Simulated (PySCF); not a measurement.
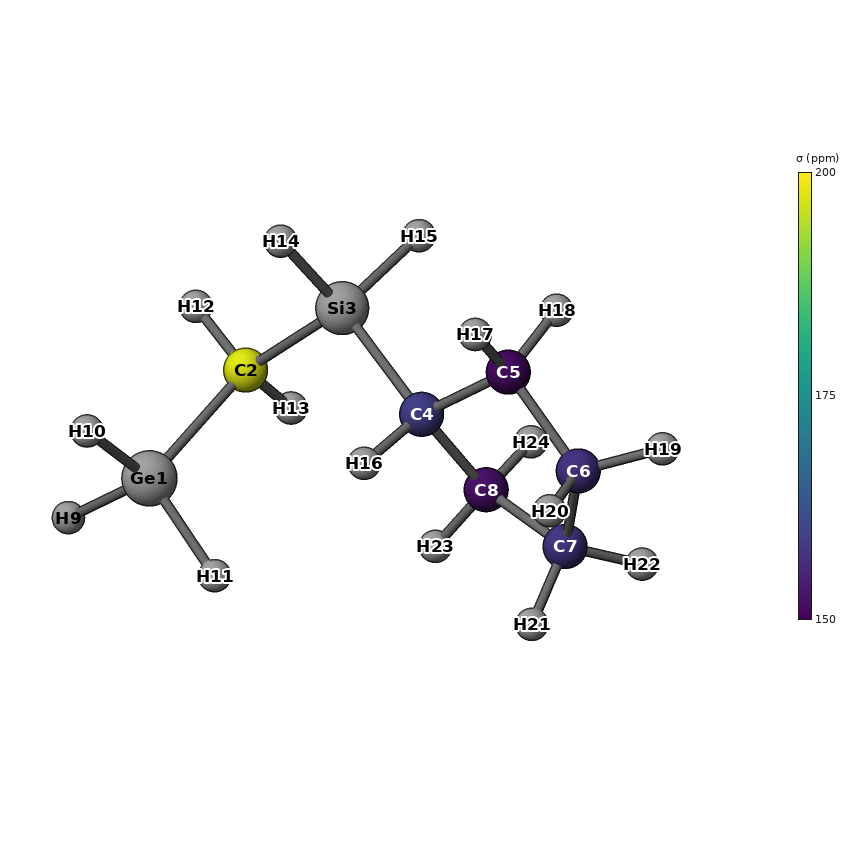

Atoms are coloured by their isotropic NMR shieldings (C only, the others grey). The geometry was computed by an optimisation with PBE0-D3(BJ)/def2-SVP. No frequency run is at hand to confirm it as a minimum. Level of theory: GIAO PBE0/pcSseg-1 NMR shielding, non-relativistic, IEF-PCM benzene (PySCF 2.14.0).

Give the isotropic NMR shieldings of the C atoms atom by atom.

| atom | σ (ppm) |
| --- | --- |
| C2 | 197.2 |
| C4 | 159.4 |
| C5 | 151.7 |
| C6 | 157.5 |
| C7 | 158.0 |
| C8 | 152.5 |

The PBE0/pcSseg-1 NMR shielding run behind this (24 atoms in its input) needed 2.9 min of wall time on one thread (processor not recorded).
